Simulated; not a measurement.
# 2H-MoSe₂ 6 layers, 2H (AA') from above and from the side

2H-MoSe₂ 6 layers, 2H (AA'); a = 3.278 Å in the plane. This is the relaxed structure, by PBE with D3(BJ) dispersion.

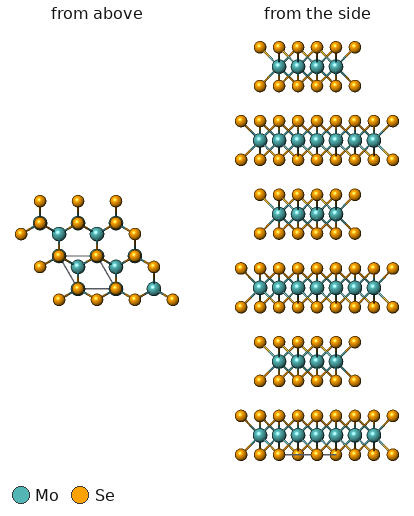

Six layers lie on one another. The gap between them, from the highest nuclei of one to the lowest of the next, measures 3.02 Å, and no bonds cross it. The closest atoms on its two sides are 3.57 Å apart. Each Mo has six Se neighbours, 2.53 Å away, at the corners of a trigonal prism. Seen from above, the lower neighbours of Mo hide right under the upper ones, as in any trigonal prism that stands upright.

Cost of the run (cell relaxation, PBE-D3(BJ), MoSe2, 18 atoms, k-mesh 12×12×1, cutoff 420 eV): 19 min of wall time on 4 threads of Arm Neoverse V1, shared host.
